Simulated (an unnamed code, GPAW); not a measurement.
**2H-MoOS bilayer, AA: simulated STM images**

What would a tunnelling microscope show on 2H-MoOS bilayer, AA?

Main program and level: GPAW 26.7.0 and the unnamed code; unnamed-code plane waves; layer without images along its normal, relaxation of atoms and in-plane cell, with D3(BJ) dispersion, in the first sound run; inputs show where later runs differ.

## (1) Set-up

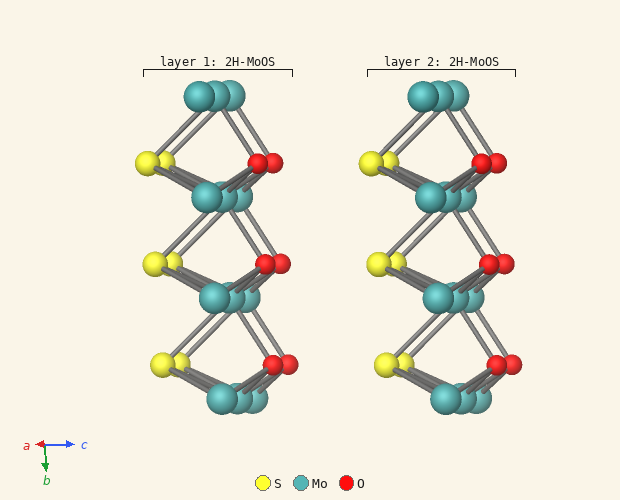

The cell as given, from the side, with the c axis across the page (sulfur yellow, molybdenum teal, oxygen red). 2×3×1 cells are drawn. Bonds to atoms that aren't drawn are left out. Some periodic images of atoms are drawn too.

The cell holds 6 atoms: 2 S, 2 Mo and 2 O. Cell: a = 3.004 Å, b = 3.004 Å, c = 24.674 Å, α = 90.0°, β = 90.0°, γ = 120.0°. Regions: layer 1: 2H-MoOS, 3 atoms (1 S, 1 Mo and 1 O); layer 2: 2H-MoOS, 3 atoms (1 S, 1 Mo and 1 O). Vacuum lies along c.

## (2) Relaxation

The atoms are relaxed first, since the surface dipole, and with it the work function, follows the positions of the outer layers.

Contents of input.yaml:

```yaml
crystal:
  lattice:
    - [3.003852, 0.0, 0.0]
    - [-1.501926, 2.6014121412, 0.0]
    - [0.0, 0.0, 24.673631787]
  atoms:
    - { symbol: S, position: [0.3333333333, 0.6666666667, 0.3242327708] }
    - { symbol: Mo, position: [0.0, 0.0, 0.3947141053] }
    - { symbol: O, position: [0.3333333333, 0.6666666667, 0.4402195829] }
    - { symbol: S, position: [0.3333333333, 0.6666666667, 0.5597804171] }
    - { symbol: Mo, position: [0.0, 0.0, 0.6302617515] }
    - { symbol: O, position: [0.3333333333, 0.6666666667, 0.6757672292] }
  periodic: [true, true, false]
kpoints:
  mp_grid: { grid: [12, 12, 1] }
hamiltonian:
  xc: pbe
  dispersion: d3bj
scf:
  occupations: { method: fermi_dirac, width: 0.05 }
relax:
  f_tol: 0.01
  max_steps: 90
  cell: {}
```

Started as:

```bash
$ dft run input.yaml --threads 4 --pin off --max-ram 8192MiB --backend cpu --events-out ev --progress --plain --runs-dir out
```

Numbers of over 12 decimals in the logs are rounded to 6 here.

The log of the run:

```text
Warning: crystal.periodic: the lattice vector that does not repeat stood 0.000° off the slab's normal, 24.674 Å along it as the deck builds it. The run solves the slab on a vector along the normal, 41.147 Å long, with every atom where it was (on the deck's vector they left 16.00 Å outside them, and the widest stretch free of ions among them is 2.95 Å). A fractional position that the run reports is one of the run's ce [...]
crystal.periodic: the lattice vector that does not repeat stood 0.000° off the slab's normal, 24.674 Å along it as the deck builds it. The run solves the slab on a vector along the normal, 41.147 Å long, with every atom where it was (on the deck's vector they left 16.00 Å outside them, and the widest stretch free of ions among them is 2.95 Å). A fractional position that the run reports is one of the run's cell, which [...]
Engine: dft, x86_64-unknown-linux-gnu
Pseudopotentials: kind: paw
Pseudopotential: S, paw, valence charge 6, recommended cutoff 420 eV (normal), S.paw
Pseudopotential: Mo, paw, valence charge 14, recommended cutoff 420 eV (normal), Mo.paw
Pseudopotential: O, paw, valence charge 6, recommended cutoff 420 eV (normal), O.paw
Functional definition: PBE
  parameter kappa = 0.804
  parameter beta = 0.066725
  exchange = pbe_x(kappa = kappa, mu = beta*pi^2/3)
  correlation = pbe_c(beta = beta)
Crystal: 6 atoms, lattice volume = 321.535 Å³
Basis set: ecut = 420 eV, 6077 PW (Γ), exchange–correlation on 48×48×576 points (8 copies of the dense FFT grid, shifted against one another)
Bands: 32, of which v1, the nominal top of the filled ones, is band 26 counted from 1 (25 counted from 0)
Symmetry: 6 space group operations
Space group: P3m1 (ITA 156), of the structure as read, at distance tolerance 6.9e-5 Å
k-points: 19 of 144 (time reversal used)
Non-local potential: S, projectors of the file, l = 0: 2, l = 1: 2, l = 2: 2
Non-local potential: Mo, projectors of the file, l = 0: 3, l = 1: 2, l = 2: 2, l = 3: 1
Non-local potential: O, projectors of the file, l = 0: 2, l = 1: 2, l = 2: 1
PAW form: soft (Blöchl's): semilocal exchange-correlation on the pseudo side does not see the compensation charge
PAW one-centre angular grid: S, 110 points (default); XC on 64 Gauss nodes
PAW one-centre angular grid: Mo, 590 points (default); XC on 64 Gauss nodes
PAW one-centre angular grid: O, 110 points (default); XC on 64 Gauss nodes
Initial density: superposition of atomic densities (neutral atoms: chi_scale 0, normalization atom), corrected by the library's trained network
Initial wavefunctions: pseudopotential atomic-orbital guess
Functional: x = pbe(κ = 0.804, μ = 0.219515), c = pbe(β = 0.066725)
SCF iter   1: F=—  HF=-12855.337492 eV  |F-HF|=—  |Δ(HF+E_count)|=         —  Δρ=5.22e-3  dr2=6.21e-1  ethr=1.77e-3  ⟨swp⟩=15.1  Hψ=4773  notcnv=0
preconditioner: auto → LDOS  [insulator: Δε(μ)=0.300 eV  Ē_g=8.747 eV  σ=0.050 eV  W_gap=0.90  n_scr=26 (ndim 8)  ℏωp=12.4 eV  f_vac=0.711  D(μ)=0.05/eV (n_scr^D=2)  ε∞_Penn≈3.0  β→1.0]
SCF iter   2: F=—  HF=-12855.711015 eV  |F-HF|=—  |Δ(HF+E_count)|=   3.74e-1  Δρ=1.47e-2  dr2=5.59e0  ethr=1.19e-3  ⟨swp⟩=4.9  Hψ=1507  notcnv=0  recentre
SCF iter   3: F=—  HF=-12855.309241 eV  |F-HF|=—  |Δ(HF+E_count)|=   4.02e-1  Δρ=3.32e-3  dr2=3.54e-1  ethr=1.19e-3  ⟨swp⟩=4.4  Hψ=1464  notcnv=0
SCF iter   4: F=—  HF=-12855.291189 eV  |F-HF|=—  |Δ(HF+E_count)|=   1.81e-2  Δρ=3.70e-3  dr2=3.81e-1  ethr=6.81e-4  ⟨swp⟩=3.7  Hψ=1138  notcnv=0  defer=1
SCF iter   5: F=—  HF=-12855.262306 eV  |F-HF|=—  |Δ(HF+E_count)|=   2.89e-2  Δρ=2.73e-3  dr2=1.92e-1  ethr=6.81e-4  ⟨swp⟩=3.5  Hψ=1225  notcnv=0
SCF iter   6: F=—  HF=-12855.254930 eV  |F-HF|=—  |Δ(HF+E_count)|=   7.38e-3  Δρ=2.02e-3  dr2=1.85e-1  ethr=3.68e-4  ⟨swp⟩=3.7  Hψ=992  notcnv=0
SCF iter   7: F=—  HF=-12855.251230 eV  |F-HF|=—  |Δ(HF+E_count)|=   3.70e-3  Δρ=8.56e-4  dr2=9.43e-3  ethr=3.55e-4  ⟨swp⟩=1.1  Hψ=673  notcnv=0
SCF iter   8: F=—  HF=-12855.253331 eV  |F-HF|=—  |Δ(HF+E_count)|=   2.10e-3  Δρ=1.43e-3  dr2=4.08e-2  ethr=1.81e-5  ⟨swp⟩=2.7  Hψ=1195  notcnv=0
SCF iter   9: F=—  HF=-12855.252844 eV  |F-HF|=—  |Δ(HF+E_count)|=   4.87e-4  Δρ=1.22e-3  dr2=5.03e-2  ethr=1.81e-5  ⟨swp⟩=1.7  Hψ=748  notcnv=0
SCF iter  10: F=—  HF=-12855.252410 eV  |F-HF|=—  |Δ(HF+E_count)|=   4.35e-4  Δρ=9.09e-4  dr2=4.15e-2  ethr=1.81e-5  ⟨swp⟩=1.5  Hψ=733  notcnv=0
SCF iter  11: F=—  HF=-12855.250893 eV  |F-HF|=—  |Δ(HF+E_count)|=   1.52e-3  Δρ=1.45e-4  dr2=4.05e-4  ethr=1.81e-5  ⟨swp⟩=1.5  Hψ=701  notcnv=0
SCF iter  12: F=—  HF=-12855.250887 eV  |F-HF|=—  |Δ(HF+E_count)|=   5.94e-6  Δρ=5.20e-5  dr2=1.46e-5  ethr=7.78e-7  ⟨swp⟩=2.7  Hψ=1034  notcnv=0
SCF iter  13: F=—  HF=-12855.251144 eV  |F-HF|=—  |Δ(HF+E_count)|=   2.57e-4  Δρ=5.79e-5  dr2=3.76e-5  ethr=2.81e-8  ⟨swp⟩=3.7  Hψ=1490  notcnv=0
SCF iter  14: F=—  HF=-12855.251140 eV  |F-HF|=—  |Δ(HF+E_count)|=   4.61e-6  Δρ=3.35e-5  dr2=7.88e-6  ethr=2.81e-8  ⟨swp⟩=2.8  Hψ=1028  notcnv=0
SCF iter  15: F=—  HF=-12855.251138 eV  |F-HF|=—  |Δ(HF+E_count)|=   1.52e-6  Δρ=7.86e-6  dr2=8.96e-7  ethr=1.52e-8  ⟨swp⟩=2.9  Hψ=1129  notcnv=0
SCF iter  16: F=—  HF=-12855.251138 eV  |F-HF|=—  |Δ(HF+E_count)|=   9.42e-8  Δρ=3.41e-6  dr2=1.21e-7  ethr=1.72e-9  ⟨swp⟩=3.3  Hψ=1225  notcnv=0
SCF iter  17: F=-12855.251138 eV  HF=-12855.251138 eV  |F-HF|=1.13e-9  |Δ(HF+E_count)|=   1.03e-7  Δρ=8.27e-7  dr2=5.46e-9  ethr=1.92e-10  ⟨swp⟩=7.1  Hψ=2897  notcnv=0
SCF 1 converged in 17 iterations: F = -12855.251138 eV  dr2 = 5.46e-9
  greatest PAW one-centre occupation: 0.998 electrons in one spin orbital (limit 2), on the Mo atom at site 1 (counted from 0), in its partial waves of l = 0
relax step   1: F+E_penalty+E_count = -12855.25113829 eV  Δ(F+E_penalty+E_count) = +0.000e0 eV  max|allowed force component| = 2.135e0 eV/Å  Δτ_max = 0.0000 Å  P = -6.343 N/m  Ω = 321.535 Å³  fix = [c, alpha, beta]  reactions: c -0.000 N/m  (17 SCF iters, dr2 threshold 1.00e-7 eV, accepted)
Crystal: 6 atoms, lattice volume = 317.180 Å³
Basis set: ecut = 420 eV, 6017 PW (Γ), exchange–correlation on 48×48×576 points (8 copies of the dense FFT grid, shifted against one another)
Initial density: handed on by an earlier stage of this run
Initial wavefunctions: those handed on with the density
iter 1 solved again at ethr=5.00e-4 eV; its pass at ethr=3.10e-3 eV (dr2=2.60e-1 eV) is discarded
SCF iter   1: F=—  HF=-12855.521801 eV  |F-HF|=—  |Δ(HF+E_count)|=         —  Δρ=1.08e-2  dr2=2.64e-1  ethr=5.00e-4  ⟨swp⟩=2.6  Hψ=5430  notcnv=0
[...]
SCF iter   4: F=—  HF=-12855.514887 eV  |F-HF|=—  |Δ(HF+E_count)|=   3.21e-3  Δρ=1.04e-3  dr2=5.50e-3  ethr=4.72e-5  ⟨swp⟩=2.3  Hψ=909  notcnv=0
SCF iter   5: F=—  HF=-12855.514250 eV  |F-HF|=—  |Δ(HF+E_count)|=   6.37e-4  Δρ=2.04e-4  dr2=4.10e-4  ethr=1.06e-5  ⟨swp⟩=2.7  Hψ=1119  notcnv=0
SCF iter   6: F=—  HF=-12855.514477 eV  |F-HF|=—  |Δ(HF+E_count)|=   2.27e-4  Δρ=5.07e-5  dr2=1.35e-5  ethr=7.88e-7  ⟨swp⟩=2.9  Hψ=1170  notcnv=0
SCF iter   7: F=—  HF=-12855.514483 eV  |F-HF|=—  |Δ(HF+E_count)|=   5.84e-6  Δρ=2.62e-5  dr2=7.12e-6  ethr=2.60e-8  ⟨swp⟩=3.7  Hψ=1381  notcnv=0
SCF iter   8: F=—  HF=-12855.514484 eV  |F-HF|=—  |Δ(HF+E_count)|=   1.72e-6  Δρ=1.32e-5  dr2=9.53e-7  ethr=1.37e-8  ⟨swp⟩=3.1  Hψ=968  notcnv=0
SCF iter   9: F=-12855.514487 eV  HF=-12855.514486 eV  |F-HF|=9.55e-7  |Δ(HF+E_count)|=   1.39e-6  Δρ=5.57e-6  dr2=7.34e-8  ethr=1.15e-9  ⟨swp⟩=6.9  Hψ=2859  notcnv=0
SCF 3 converged in 9 iterations: F = -12855.514487 eV  dr2 = 7.34e-8
relax step   3: F+E_penalty+E_count = -12855.51448683 eV  Δ(F+E_penalty+E_count) = -2.802e-2 eV  max|allowed force component| = 1.781e-1 eV/Å  Δτ_max = 0.0558 Å  P = +0.173 N/m  Ω = 315.748 Å³  energy of the carried Pulay correction = +2.815e-3 eV  fix = [c, alpha, beta]  reactions: c +0.000 N/m  (9 SCF iters, dr2 threshold 6.00e-7 eV, accepted)
[...]
relax step   4: F+E_penalty+E_count = -12855.51690285 eV  Δ(F+E_penalty+E_count) = -2.416e-3 eV  max|allowed force component| = 2.789e-2 eV/Å  Δτ_max = 0.0714 Å  P = -0.070 N/m  Ω = 316.691 Å³  energy of the carried Pulay correction = +2.353e-3 eV  fix = [c, alpha, beta]  reactions: c -0.000 N/m  (9 SCF iters, dr2 threshold 6.00e-7 eV, accepted)
[...]
relax step   5: F+E_penalty+E_count = -12855.51727470 eV  Δ(F+E_penalty+E_count) = -3.718e-4 eV  max|allowed force component| = 1.008e-2 eV/Å  Δτ_max = 0.0172 Å  P = +0.008 N/m  Ω = 316.644 Å³  energy of the carried Pulay correction = +2.375e-3 eV  fix = [c, alpha, beta]  reactions: c +0.000 N/m  (9 SCF iters, dr2 threshold 4.86e-8 eV, accepted)
[...]
relax step   6: F+E_penalty+E_count = -12855.51730678 eV  Δ(F+E_penalty+E_count) = -3.208e-5 eV  max|allowed force component| = 1.236e-3 eV/Å  Δτ_max = 0.0033 Å  P = +0.014 N/m  Ω = 316.605 Å³  energy of the carried Pulay correction = +2.395e-3 eV  fix = [c, alpha, beta]  reactions: c +0.000 N/m  (9 SCF iters, dr2 threshold 6.35e-9 eV, accepted)
Basis set: ecut = 420 eV, 6005 PW (Γ), exchange–correlation on 40×40×576 points (8 copies of the dense FFT grid, shifted against one another)
Initial wavefunctions: pseudopotential atomic-orbital guess (no wavefunctions were taken with the density)
iter 1 solved again at ethr=1.41e-7 eV; its pass at ethr=3.10e-3 eV (dr2=7.31e-5 eV) is discarded
SCF iter   1: F=—  HF=-12855.514849 eV  |F-HF|=—  |Δ(HF+E_count)|=         —  Δρ=4.79e-5  dr2=1.18e-6  ethr=1.41e-7  ⟨swp⟩=7.4  Hψ=8419  notcnv=0
preconditioner: auto → LDOS  [metal: Δε(μ)=0.123 eV  Ē_g=8.935 eV  σ=0.050 eV  W_gap=0.44  n_scr=26 (ndim 8)  ℏωp=12.5 eV  f_vac=0.709  D(μ)=0.39/eV (n_scr^D=6)  β→1.0]
SCF iter   2: F=—  HF=-12855.515067 eV  |F-HF|=—  |Δ(HF+E_count)|=   2.18e-4  Δρ=3.62e-5  dr2=4.78e-6  ethr=2.26e-9  ⟨swp⟩=4.3  Hψ=1771  notcnv=0
SCF iter   3: F=—  HF=-12855.515067 eV  |F-HF|=—  |Δ(HF+E_count)|=   4.09e-7  Δρ=3.27e-5  dr2=1.01e-5  ethr=2.26e-9  ⟨swp⟩=4.6  Hψ=1565  notcnv=0
SCF iter   4: F=—  HF=-12855.515066 eV  |F-HF|=—  |Δ(HF+E_count)|=   9.68e-7  Δρ=1.36e-5  dr2=1.00e-6  ethr=2.26e-9  ⟨swp⟩=2.6  Hψ=1032  notcnv=0
SCF iter   5: F=—  HF=-12855.515066 eV  |F-HF|=—  |Δ(HF+E_count)|=   6.81e-8  Δρ=3.40e-6  dr2=4.30e-8  ethr=1.93e-9  ⟨swp⟩=2.9  Hψ=1107  notcnv=0
SCF iter   6: F=—  HF=-12855.515066 eV  |F-HF|=—  |Δ(HF+E_count)|=   2.00e-8  Δρ=8.72e-7  dr2=3.48e-9  ethr=8.27e-11  ⟨swp⟩=3.5  Hψ=1335  notcnv=0
SCF iter   7: F=—  HF=-12855.515066 eV  |F-HF|=—  |Δ(HF+E_count)|=   3.69e-9  Δρ=4.63e-7  dr2=1.02e-9  ethr=6.69e-12  ⟨swp⟩=3.4  Hψ=1422  notcnv=0
SCF iter   8: F=—  HF=-12855.515066 eV  |F-HF|=—  |Δ(HF+E_count)|=   1.12e-9  Δρ=2.40e-7  dr2=2.02e-10  ethr=1.96e-12  ⟨swp⟩=2.9  Hψ=1040  notcnv=0
SCF iter   9: F=—  HF=-12855.515066 eV  |F-HF|=—  |Δ(HF+E_count)|=  9.62e-10  Δρ=1.07e-7  dr2=4.53e-11  ethr=1.00e-12  ⟨swp⟩=1.6  Hψ=745  notcnv=0
SCF iter  10: F=-12855.515066 eV  HF=-12855.515066 eV  |F-HF|=1.02e-10  |Δ(HF+E_count)|=  1.09e-11  Δρ=3.74e-8  dr2=3.95e-12  ethr=1.00e-12  ⟨swp⟩=10.5  Hψ=4333  notcnv=0
SCF 7 converged in 10 iterations: F = -12855.515066 eV  dr2 = 3.95e-12
relax step   7: F+E_penalty+E_count = -12855.51506637 eV  Δ(F+E_penalty+E_count) = +2.240e-3 eV  max|allowed force component| = 1.068e-3 eV/Å  Δτ_max = 0.0000 Å  P = -0.041 N/m  Ω = 316.605 Å³  fix = [c, alpha, beta]  reactions: c -0.000 N/m  stress off target by 4.15e-2 N/m on what of the cell is left free  SCF on the basis re-selected at this cell (its energy is not comparable with the rows above)  (10 SCF iters)
basis re-selected at this cell: Δ(F+E_penalty+E_count) = +2.240e-3 eV, ΔP = -0.056 N/m vs the last step (what re-selecting the basis moved, of the pressure what is left beyond the Pulay correction that the steps carried, after the strain that the cell walked since its last selection, with what the two solves' SCF thresholds leave and, on support functions, any second-order correction that the steps lacked; it is no measure of the basis error at this ecutwfc). The dense FFT grid was sized anew with the basis: this SCF ran on 20×20×288 points, the steps before it on 24×24×288, so part of this shift can come from that change (see relax.cell in the input reference). [rest of the remark cut]
SCF converged after 10 iterations
Free energy (F): -12855.515066 eV
Harris-Foulkes:  -12855.515066 eV  (|F-HF|=1.02e-10)
Internal energy: -12855.511652 eV  (E = F + TS)
E sigma→0 (E₀):  -12855.513359 eV
Entropy (-TS):   -0.003415 eV (-0.569 meV/atom)
Fermi energy:    -5.214796 eV
--- Per-component energies (eV) ---
  E_band       = -1220.963194
  E_kinetic    = 1446.707808
  E_local      = -215507.093417  (includes V_loc(G=0)·N_el)
  E_nonlocal   = 435.825816
  E_hartree    = 106796.231865
  E_xc         = -709.794919
  E_vxc        = -822.625416  (∫ρ·V_xc dr)
  E_paw        = -7917.089531  (= ΣΔE_a)
  E_vpaw       = -366.246691  (= ΣTr[D̂ρ^β])
  E_aug_tail   = 0.004949  (compensation charges beyond the density's cutoff)
  E_ewald      = 102601.341386
  E_disp       = -1.645608  (pairwise vdW)
  E_smearing   = -0.003415  (= −TS)
  E_closure    = -0.000000  (closes the sum)
  Σ components = -12855.515066   (vs F -12855.515066, Δ=0.00e0)
--- Forces (eV/Å), atoms counted from 1 ---
  atom   1  S     -0.00000000    -0.00000000     0.00000457
  atom   2  Mo    -0.00000000    -0.00000000    -0.00105020
  atom   3  O     -0.00000000    -0.00000000     0.00068709
  atom   4  S     -0.00000000    -0.00000000    -0.00001394
  atom   5  Mo    -0.00000000    -0.00000000    -0.00069465
  atom   6  O     -0.00000000    -0.00000000     0.00106848
  max |Σ_I F_I| component: 1.36e-6 eV/Å
--- 2D stress c σ (N/m, compression-positive) ---
       -0.041451      -0.000000      -0.000000
       -0.000000      -0.041451      -0.000000
       -0.000000      -0.000000      -0.000000
  P = ½ c Tr σ = -0.0415 N/m
--- Relaxed structure (6 steps of the walk, 6 accepted, 1 SCFs on fresh bases) ---
  F+E_penalty+E_count = -12855.51506637 eV   max|allowed force component| = 1.068e-3 eV/Å   (the final SCF, on the basis selected at the relaxed cell)
  cell:  # Å, volume = 316.6049 Å³
    - [2.980733, 0, 0]
    - [-1.490366, 2.581390, 0]
    - [0, 0, 41.147264]
  atoms:
    - { symbol: S, position: [0.333333, 0.666667, 0.194024] }
    - { symbol: Mo, position: [5.435177567924888e-18, -2.467162276908889e-17, 0.233638] }
    - { symbol: O, position: [0.333333, 0.666667, 0.261657] }
    - { symbol: S, position: [0.333333, 0.666667, 0.339121] }
    - { symbol: Mo, position: [1.4178461390071535e-17, -2.467162276908891e-17, 0.378746] }
    - { symbol: O, position: [0.333333, 0.666667, 0.406718] }
```

Wall time 27 s (4 threads of Intel Xeon Platinum 8488C (Sapphire Rapids), shared host); peak memory 0.75 GiB.

This run has no spin polarisation, although Mo can carry a moment.

Step by step:

```
step  energy less that of the first step (eV)  largest force component (eV/Å)  volume (Å³)
   1                                   0.0000                          2.1352       321.54
   2                                  -0.2353                          0.8327       317.18
   3                                  -0.2633                          0.1781       315.75
   4                                  -0.2658                          0.0279       316.69
   5                                  -0.2661                          0.0101       316.64
   6                                  -0.2662                          0.0012       316.60
  7*                                  -0.2639                          0.0011       316.60
```

Relaxation steps marked * repeat the geometry before them on a plane-wave basis chosen anew for their cell, so energy and pressure can jump there.

Forces are held to the 6 operations that the run works with; a distortion that breaks them can't arise in this run.

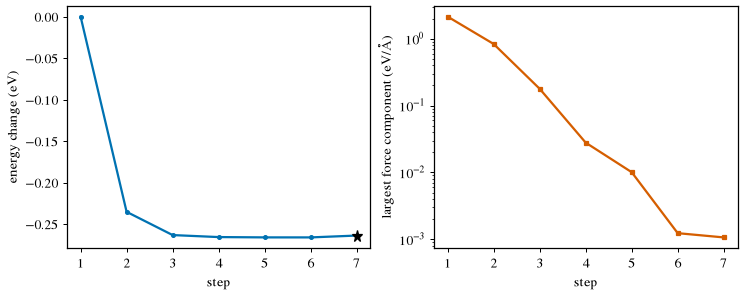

Energy and largest force along the relaxation. Stars mark steps on a basis chosen anew.

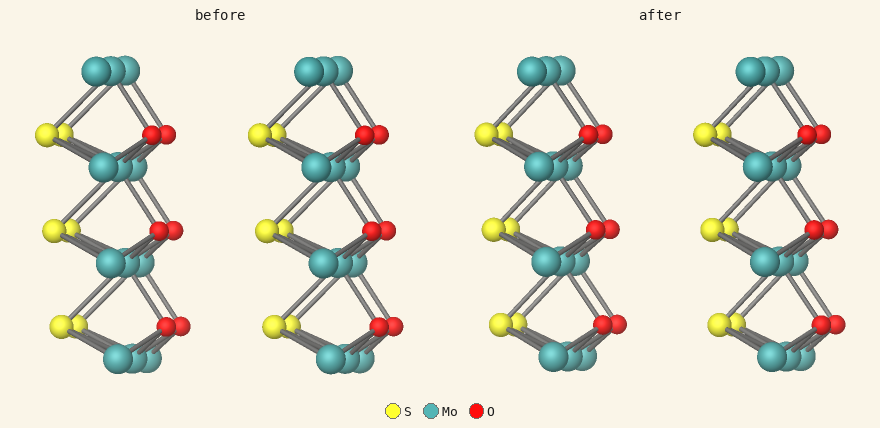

The structure before and after the relaxation, drawn at the same scale. Bonds to atoms that aren't drawn are left out.

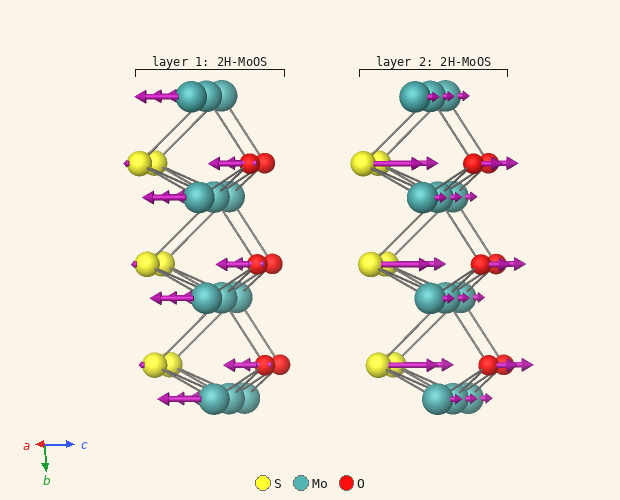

Displacements in the relaxation, exaggerated, measured against the changing cell; the longest in the cell stands for 0.14 Å. Bonds to atoms that aren't drawn are left out. 2×3×1 cells are drawn. Some periodic images of atoms are drawn too.

```
cell as run  before  after  change
      a (Å)   3.004  2.981  -0.8 %
      b (Å)   3.004  2.981  -0.8 %
```

The atoms that moved most (Å, along periodic axes as changes of fractional coordinates times the final cell, across vacuum about the mean position):

```
atom     dx     dy      dz  length
  S4  0.000  0.000   0.142   0.142
 Mo2  0.000  0.000  -0.125   0.125
  O3  0.000  0.000  -0.095   0.095
  O6  0.000  0.000   0.062   0.062
 Mo5  0.000  0.000   0.034   0.034
  S1  0.000  0.000  -0.016   0.016
```

Final coordinates:

```xyz
6
Lattice="2.9807 0.0000 0.0000 -1.4904 2.5814 0.0000 0.0000 0.0000 41.1473" Properties=species:S:1:pos:R:3
S     0.0000    1.7209    7.9836
Mo    0.0000    0.0000    9.6136
O     0.0000    1.7209   10.7665
S     0.0000    1.7209   13.9539
Mo    0.0000    0.0000   15.5844
O     0.0000    1.7209   16.7353
```

This step gave:

- free energy: -12855.5151 eV
- smearing term TS: 0.003415 eV
- symmetry operations: 6

The relaxation lowered the energy of the cell by 0.264 eV.

(Part 1 of 3 ends here.)

[Logs are printed without paths, hosts, clocks, repeated set-up lines and the standing remarks that a program may print on its own settings, such as how far it seeks lower states.]

[Hosts, paths, dates, database ids (printed as entryN), source tags and the programs' standing remarks are cut or masked in the printed files.]
